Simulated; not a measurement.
```yaml
atoms:
  - { symbol: Ga, position_ang: [-0.0860, 0.5249, 0.0930] }
  - { symbol: S, position_ang: [1.8389, -1.1047, -0.4696] }
  - { symbol: C, position_ang: [0.5632, 0.4723, 1.8119] }
  - { symbol: H, position_ang: [1.3256, -0.9476, 0.8874] }
  - { symbol: C, position_ang: [-1.3920, 0.4444, -1.3471] }
  - { symbol: H, position_ang: [1.0537, -2.1758, -0.6681] }
  - { symbol: H, position_ang: [1.6355, 0.6206, 1.9428] }
  - { symbol: H, position_ang: [-0.0128, 0.8803, 2.6404] }
  - { symbol: H, position_ang: [-0.9322, 0.7742, -2.2800] }
  - { symbol: H, position_ang: [-1.7497, -0.5781, -1.4817] }
  - { symbol: H, position_ang: [-2.2445, 1.0896, -1.1289] }
```

A transition-state structure; geometry: PBE0-D4/def2-TZVP.

Method: RKS PBE0-D4/def2-TZVPP.

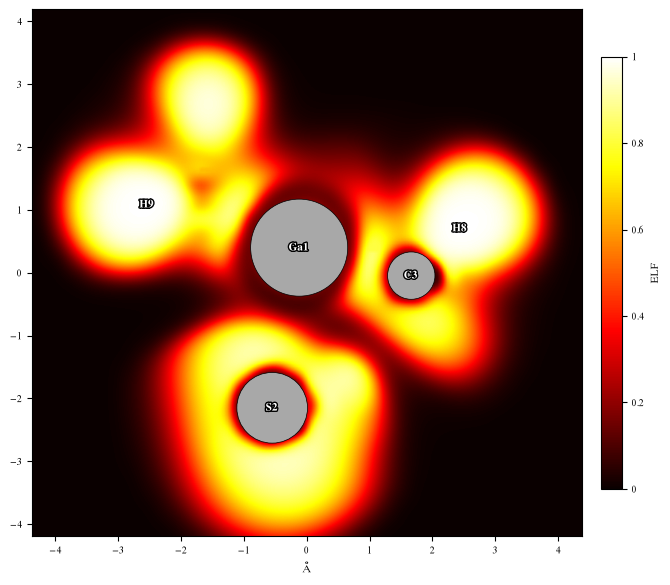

C₂H₇GaS. Electron localisation function on the plane of atoms S2, Ga1 and C3. Grey discs cover the atomic cores.

Question: Read the bonding off the picture.

Answer:
- Atoms in the plane: Ga, S, C and H.
- C–Ga (1.84 Å): the ELF peaks at about 0.85 in the valence shell of C, 0.7 Å from its nucleus, and is about 0.40 at the midpoint.
- Ga–S (2.58 Å): the ELF peaks at about 0.85 in the valence shell of S, 0.9 Å from its nucleus, and is about 0.50 at the midpoint.
- C–H (1.09 Å): the ELF climbs to about 1 towards the hydrogen, as it does in any bond to H; a covalent bond by its length.
- The ELF also peaks beside S2, away from the bonds: lone-pair regions.

The PBE0-D4/def2-TZVPP run behind this (11 atoms in its input) took 2 s on 8 threads of Arm Neoverse V1. The command was `dft run in.yaml --threads 8 --pin off --events-out ev --progress --plain --max-ram 19148MiB`. The host was shared with other jobs. The program was a development build.
